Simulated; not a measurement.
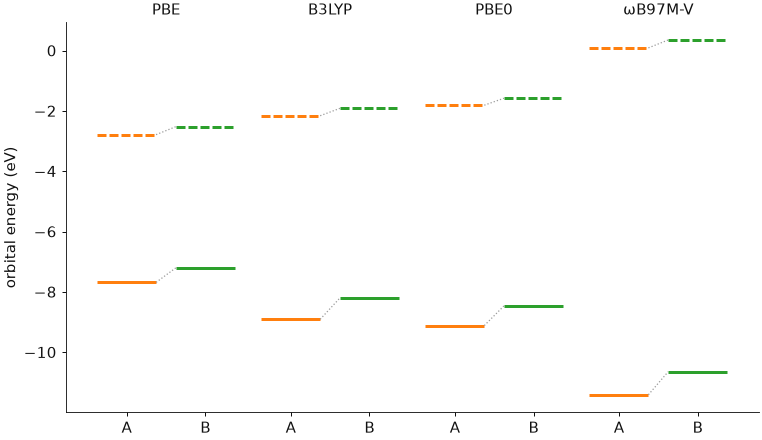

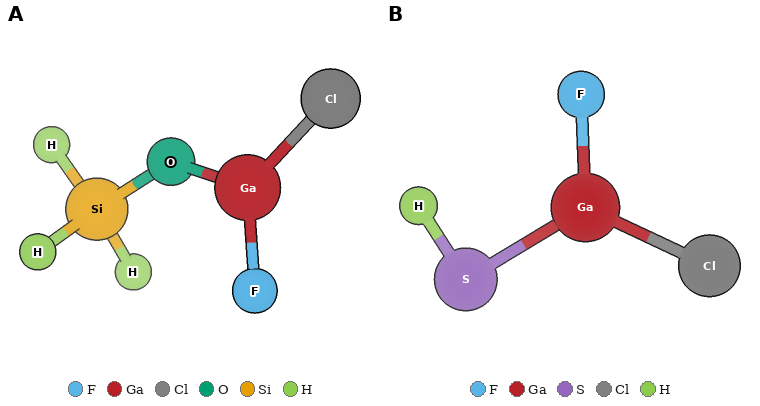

One change: A, GaSiH₃OClF (SMILES [F][Ga]([Cl])[O][SiH3]), becomes B, GaHSClF (SMILES [F][Ga]([SH])[Cl]). SiH₃O (bound through O) on Ga is replaced by SH. HOMO (solid) and LUMO (dashed) computed in def2-TZVPP at PBE0-D4/def2-TZVP geometries, both minima by their frequencies, gas phase. Empty levels above zero depend strongly on the basis.

Question: What does the change do to HOMO and LUMO?

Answer: PBE: the HOMO rises by 0.48 eV, the LUMO rises by 0.26 eV, and the separation goes from 4.90 to 4.68 eV. B3LYP: the HOMO rises by 0.71 eV, the LUMO rises by 0.24 eV, and the separation goes from 6.75 to 6.29 eV. PBE0: the HOMO rises by 0.65 eV, the LUMO rises by 0.23 eV, and the separation goes from 7.31 to 6.88 eV. ωB97M-V: the HOMO rises by 0.76 eV, the LUMO rises by 0.26 eV, and the separation goes from 11.50 to 11.00 eV.

Question: Do the functionals agree on the effect?

Answer: They agree on the direction for both levels; the HOMO shift lies between 0.48 and 0.76 eV and the LUMO shift between 0.23 and 0.26 eV, while the separations themselves differ by up to 6.6 eV between functionals.

Caveats: one conformer of each flexible molecule.
